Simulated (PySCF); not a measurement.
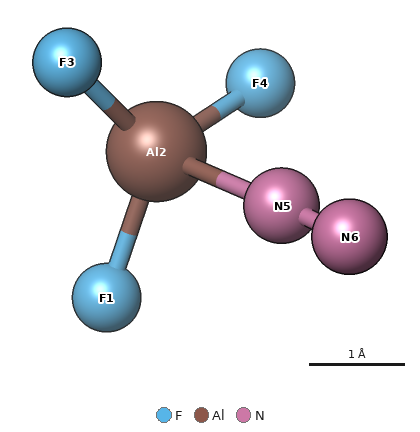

*The structure as given in the input (ball-and-stick view, seen at a tilt; atoms are numbered from 1 in the order of the input). Sticks mark near contacts.*

Bond lengths as drawn: Al–F 1.64 to 1.67 Å, Al–N 1.98 Å and N–N 1.09 Å.

## AlN$_{2}$F$_{3}$: geometry relaxation

The run: geometry relaxation of AlN$_{2}$F$_{3}$. Method and program: PBE0-D3(BJ)/def2-SVPD geometry optimisation, gas phase (PySCF 2.14.0).

## What the program printed
```
step   0  E = -650.83006341  max force = 0.024118
step   1  E = -650.83365864  max force = 0.003326
step   2  E = -650.83369699  max force = 0.001071
step   3  E = -650.83370525  max force = 0.000415
step   4  E = -650.83370737  max force = 0.000939
step   5  E = -650.83369866  max force = 0.002241
step   6  E = -650.83370460  max force = 0.001668
step   7  E = -650.83371422  max force = 0.000494
step   8  E = -650.83371535  max force = 0.000188
optimisation converged
```

## Trajectory as extended XYZ (Å, eV, eV/Å), 9 frames, from step=0 to step=8
```
6
Properties=species:S:1:pos:R:3:forces:R:3 step=0 energy=-17709.98809
F     1.0323   -1.1781    0.0772   -0.0686   0.1140   0.0242
Al    0.2008    0.2721    0.0452   -0.2114  -1.2402  -0.0892
F    -0.8098    0.6388    1.2897   -0.3819   0.1525   0.5106
F    -0.0258    1.0000   -1.4051   -0.1529   0.3699  -0.7862
N     1.7315    1.4067    0.5948    0.8480   0.6114   0.3785
N     2.5814    2.0204    0.9093   -0.0332  -0.0077  -0.0379
6
Properties=species:S:1:pos:R:3:forces:R:3 step=1 energy=-17710.08592
F     0.9757   -1.2213    0.0994    0.0457  -0.0471   0.0065
Al    0.1347    0.2093    0.0398   -0.1710   0.1438  -0.0208
F    -0.8551    0.6211    1.3183    0.1080  -0.0290  -0.1246
F    -0.0871    0.9551   -1.4357    0.0238  -0.0720   0.1453
N     1.7867    1.4572    0.6491   -0.0682  -0.0530  -0.0332
N     2.6273    2.0892    0.9505    0.0617   0.0573   0.0268
6
Properties=species:S:1:pos:R:3:forces:R:3 step=2 energy=-17710.08696
F     0.9824   -1.2213    0.1014    0.0132  -0.0109   0.0095
Al    0.1335    0.2065    0.0413   -0.0551   0.0489  -0.0153
F    -0.8508    0.6238    1.3170    0.0365  -0.0162  -0.0346
F    -0.0890    0.9489   -1.4316    0.0039  -0.0301   0.0440
N     1.7833    1.4589    0.6463    0.0035  -0.0012  -0.0068
N     2.6227    2.0937    0.9469   -0.0020   0.0095   0.0033
6
Properties=species:S:1:pos:R:3:forces:R:3 step=3 energy=-17710.08719
F     0.9893   -1.2205    0.1084    0.0020   0.0082   0.0020
Al    0.1341    0.2042    0.0422    0.0129  -0.0213  -0.0011
F    -0.8458    0.6208    1.3183   -0.0116   0.0047   0.0193
F    -0.0938    0.9393   -1.4308   -0.0053  -0.0014  -0.0157
N     1.7807    1.4640    0.6418    0.0194   0.0131  -0.0019
N     2.6176    2.1029    0.9414   -0.0174  -0.0032  -0.0027
6
Properties=species:S:1:pos:R:3:forces:R:3 step=4 energy=-17710.08725
F     1.0005   -1.2191    0.1161   -0.0050   0.0156   0.0002
Al    0.1355    0.1998    0.0447    0.0455  -0.0483   0.0076
F    -0.8413    0.6177    1.3215   -0.0310   0.0101   0.0404
F    -0.1003    0.9253   -1.4305   -0.0100   0.0124  -0.0426
N     1.7773    1.4710    0.6360    0.0173   0.0147  -0.0020
N     2.6103    2.1158    0.9336   -0.0168  -0.0044  -0.0036
6
Properties=species:S:1:pos:R:3:forces:R:3 step=5 energy=-17710.08701
F     1.0502   -1.2118    0.1491   -0.0211   0.0213  -0.0039
Al    0.1437    0.1803    0.0565    0.1152  -0.0944   0.0339
F    -0.8239    0.6019    1.3367   -0.0653   0.0174   0.0757
F    -0.1275    0.8642   -1.4299   -0.0212   0.0474  -0.0977
N     1.7620    1.5026    0.6103    0.0024   0.0151  -0.0025
N     2.5776    2.1733    0.8988   -0.0099  -0.0067  -0.0054
6
Properties=species:S:1:pos:R:3:forces:R:3 step=6 energy=-17710.08717
F     1.0641   -1.2102    0.1573   -0.0160   0.0133  -0.0045
Al    0.1475    0.1745    0.0600    0.0858  -0.0658   0.0286
F    -0.8204    0.5946    1.3421   -0.0444   0.0108   0.0492
F    -0.1341    0.8490   -1.4301   -0.0149   0.0361  -0.0662
N     1.7574    1.5122    0.6033   -0.0065   0.0088  -0.0028
N     2.5677    2.1905    0.8888   -0.0040  -0.0032  -0.0044
6
Properties=species:S:1:pos:R:3:forces:R:3 step=7 energy=-17710.08743
F     1.0604   -1.2128    0.1561    0.0037  -0.0021  -0.0033
Al    0.1493    0.1745    0.0607   -0.0099   0.0146   0.0019
F    -0.8240    0.5925    1.3434    0.0128  -0.0074  -0.0188
F    -0.1309    0.8543   -1.4311    0.0050  -0.0065   0.0254
N     1.7582    1.5121    0.6041   -0.0154  -0.0043  -0.0036
N     2.5691    2.1900    0.8883    0.0039   0.0057  -0.0016
6
Properties=species:S:1:pos:R:3:forces:R:3 step=8 energy=-17710.08746
F     1.0594   -1.2132    0.1548    0.0017  -0.0007  -0.0016
Al    0.1490    0.1748    0.0608    0.0022   0.0048   0.0031
F    -0.8245    0.5932    1.3424    0.0038  -0.0059  -0.0054
F    -0.1295    0.8562   -1.4300    0.0011  -0.0007   0.0080
N     1.7581    1.5111    0.6047   -0.0097  -0.0013  -0.0014
N     2.5696    2.1885    0.8886    0.0008   0.0038  -0.0027
```

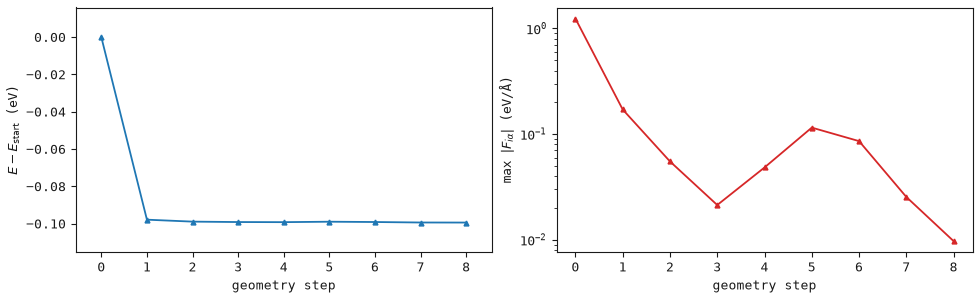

*Progress of the relaxation, step by step (steps are counted from 0).*

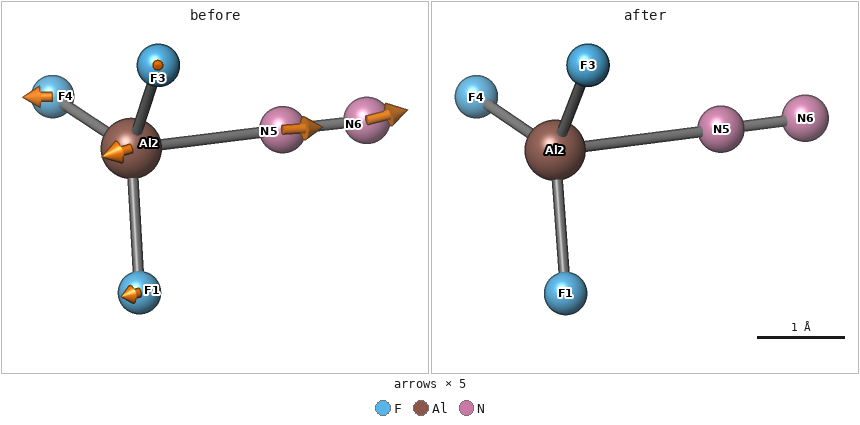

*Before (left) and after (right) the relaxation, at one scale (ball-and-stick view, seen at a tilt). The orange arrows give the displacements, magnified 5 times.*

After 8 geometry steps the energy has fallen by 0.099 eV. The largest force component goes from 1.2 to 0.0097 eV/Å. The largest moves after the best rigid fit, 0.10 Å, are those of N5 and N6. By element the largest moves are N 0.10 Å, Al 0.08 Å, F 0.07 Å. Distances before and after: Al2–N5 1.983 → 2.161 Å, Al2–F3 1.645 → 1.663 Å, F1–Al2 1.672 → 1.663 Å. Among the angles that change: F3–Al2–N5 97.9° → 94.9°. (Atoms are counted from 1 in the order of the input.)

This output came from the following input.

## Input
```
{"job": {"xc": "PBE0", "basis": "def2-SVPD", "d3": "d3bj", "grid": 2, "kind": "geom", "shake": 0.01}, "charge": 0, "multiplicity": 1, "parts": [{"atoms": "0-3", "charge": 0, "multiplicity": 1}, {"atoms": "4-5", "charge": 0, "multiplicity": 1}]}
F      1.032313    -1.178109     0.077169
Al     0.200840     0.272089     0.045231
F     -0.809798     0.638829     1.289728
F     -0.025787     0.999967    -1.405116
N      1.731476     1.406660     0.594752
N      2.581405     2.020432     0.909283
```

The first line tells a small driver script what to run in PySCF; the rest is the geometry in Å.

Command:
```bash
OMP_NUM_THREADS=1 python <driver script> task.json out
```

## Key numbers

```tsv
quantity	value
outcome	converged
total energy	−650.833715 hartree
dipole moment	2.90 D
point group	C3v
hardware	1 CPU thread, shared host
wall time	36 s
peak memory	0.58 GiB
```

Hardware used: one thread of Intel Xeon 6975P-C. The machine was shared with other jobs.
